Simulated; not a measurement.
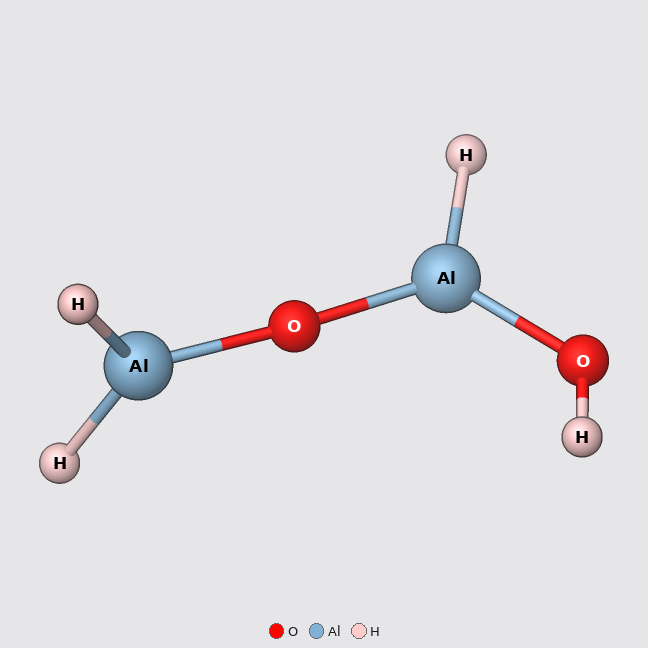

The picture shows a molecular structure as a ball-and-stick model. Every bond is drawn as one stick, whatever its order.

The computed structure is the end point of a PBE0-D4/def2-TZVP optimisation. No frequency run is at hand to confirm it as a minimum.

Question: What is the molecular formula?

Answer: Al₂H₄O₂, 8 atoms: 2 aluminium, 4 hydrogen and 2 oxygen.

Question: How many sets of symmetry-equivalent atoms are there?

Answer: 7: 1 O, 1 Al, 1 O, 1 Al, 1 H, 1 H, 2 H.

Cost: the PBE0-D4/def2-TZVP run behind this (8 atoms in its input) needed 12 s on 2 threads of AMD EPYC 7R13. The host was shared with other jobs. The program was a development build.
